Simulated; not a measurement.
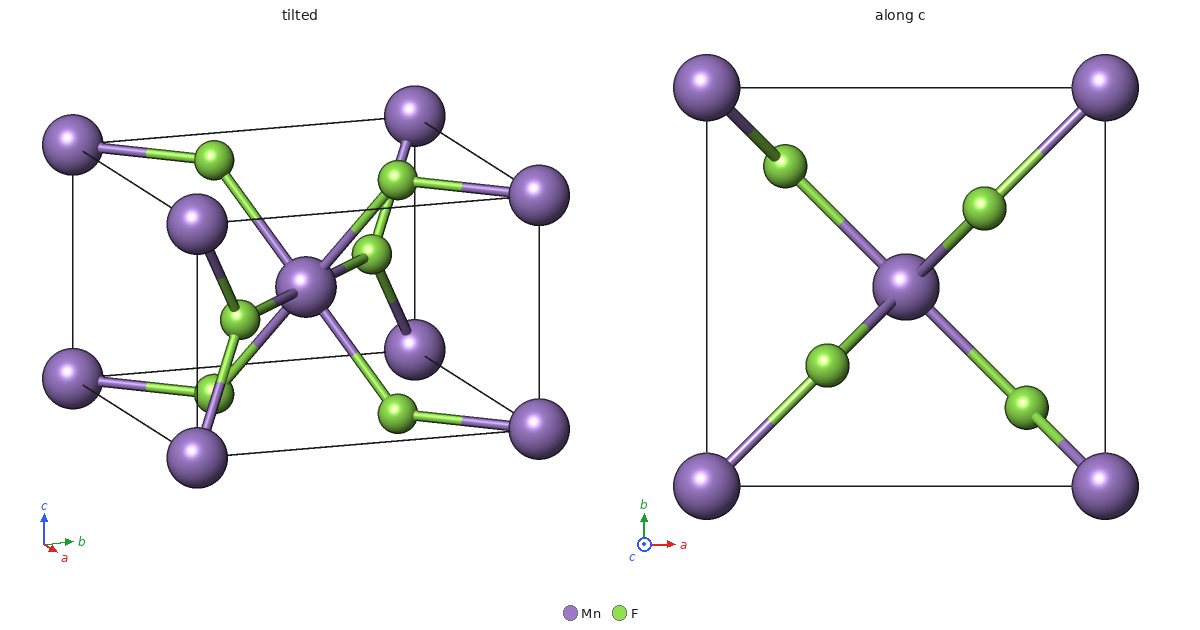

Ball-and-stick representation of a periodic structure, projected slightly off an axis and along the c axis. The wireframe shows the conventional unit cell. Cell: a = 4.52 Å, b = 4.52 Å, c = 2.98 Å, α = 90.00°, β = 90.00°, γ = 90.00°.

The geometry is that of a generated cell, made by putting these elements into a known structure type (the compound may or may not exist in this form), without relaxation. An electronic-structure calculation with the program was run on it.

Question: What can be read from this drawing?

Answer: It has the composition MnF₂. The symmetry is that of P4_2/mnm (No. 136), on a primitive tetragonal lattice. Type of structure: rutile. In the cell are 2 Mn, 4 F, which makes 2 formula units. Mn is linked to six F in a distorted octahedral arrangement at about 1.9 Å. F is coordinated by three Mn at about 1.9 Å. Not all metal-metal contacts are counted. The bonds build a three-dimensional framework.

Results below were computed with an electronic-structure code, DFT, PAW plane waves, HSE06; the settings were a basis cut at 420 eV, a 2×2×4 grid in reciprocal space, Fermi-Dirac smearing of 0.037 eV, collinear spins.

Question: Which atoms carry magnetic moments in this run, and how do they order?

Answer: The state reached is antiferromagnetic. Sizes: Mn 4.0 μB; net moment 0.0 μB in the run's cell of 6 atoms.

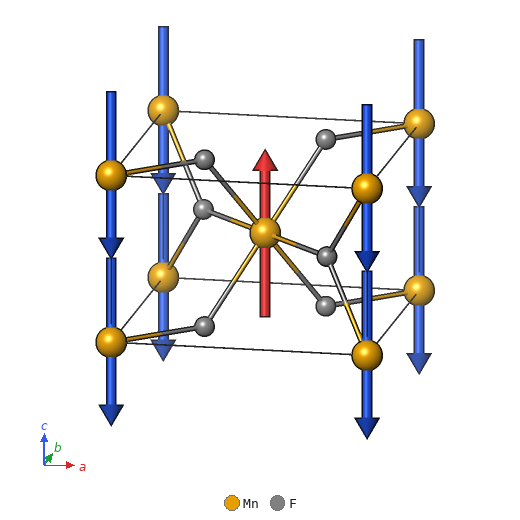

Site moments above 0.25 μB as arrows, small induced ones on non-metal atoms left out (red along the largest or up, blue against, purple across). The run's cell of 6 atoms is drawn.

Question: How large a gap does the method give, if there is one?

Answer: An insulator at this level, with a gap of 4.65 eV on the k-mesh.

Question: Predict the Bader charges.

Answer: Mn +1.63 e; F -0.82 e.

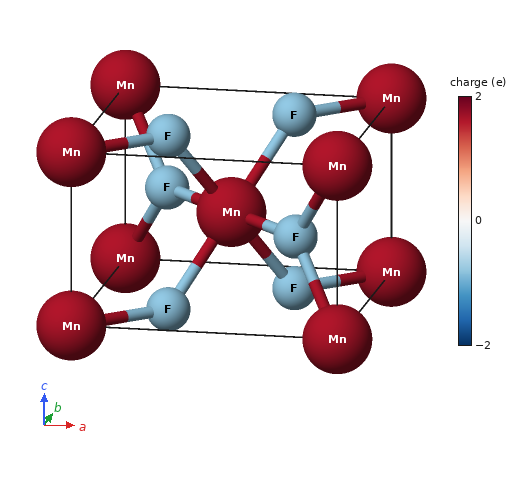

The atoms coloured by those charges. The run's cell of 6 atoms is drawn.

Question: Is this an equilibrium geometry for the method given?

Answer: No. The largest force is 0.55 eV/Å, on F. The pressure is 46.2 GPa, so the cell would expand.

The run behind this (6 atoms in its input) took 2.5 min of wall time on 2 threads (processor not recorded). The program was a development build.
